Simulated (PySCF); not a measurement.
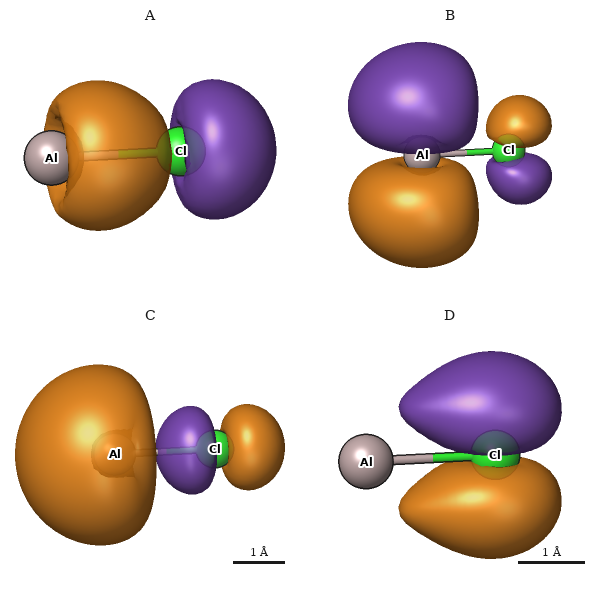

The picture shows: AlCl (charge +1, doublet). Four frontier β-spin orbitals, each drawn at the value that holds 80 % of its norm (orange and purple are the two phases), in no order; of a degenerate pair one member is drawn.

Method: PBE0/def2-SVP, non-relativistic Hamiltonian with scalar-relativistic core potentials where named, at a bond length of 2.043 Å in PySCF.

**Label each orbital by symmetry, say whether it is occupied, and order them by energy.**

Orbital A: σ, occupied in this spin, −17.93 eV; mainly on Cl (65 %).
Orbital D: π, occupied in this spin, −15.76 eV; mainly on Cl (90 %).
Orbital C: σ, empty in this spin, −11.31 eV; mainly on Al (85 %).
Orbital B: π, empty in this spin, −7.30 eV; mainly on Al (95 %).
